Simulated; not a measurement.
# Electrostatic potential of four layers of Ga₂Se₂

Four layers of Ga₂Se₂ between vacuum on both sides (PBE-D3(BJ), 12 × 12 k-points in the plane). The curve is the electrostatic potential energy of an electron, averaged over planes parallel to the surface; zero is the valence edge.

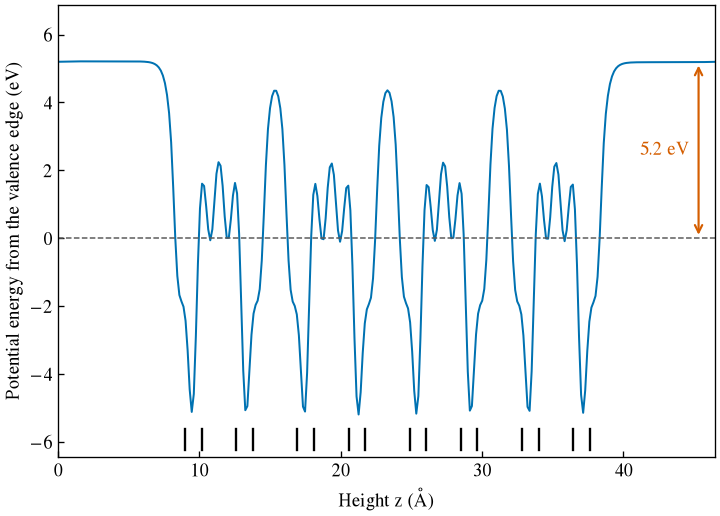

Away from the layers the potential is flat, and its height above the valence edge is the ionisation energy: 5.2 eV on both faces. The ticks at the foot mark the 16 atomic layers, 28.6 Å from the first to the last. Near the atoms the curve depends on how their cores are smoothed; only its flat parts count here. PBE puts the valence edge too high as a rule, so measured ionisation energies tend to be larger. The sheet is a model: the run doesn't tell whether it can be made.

Values given without a source come from calculations.

The run (SCF, bands and DOS, PBE-D3(BJ), GaSe, 16 atoms, k-mesh 12×12×1, cutoff 420 eV) took 98 s on 4 threads of Intel Xeon Platinum 8488C (Sapphire Rapids), shared host.
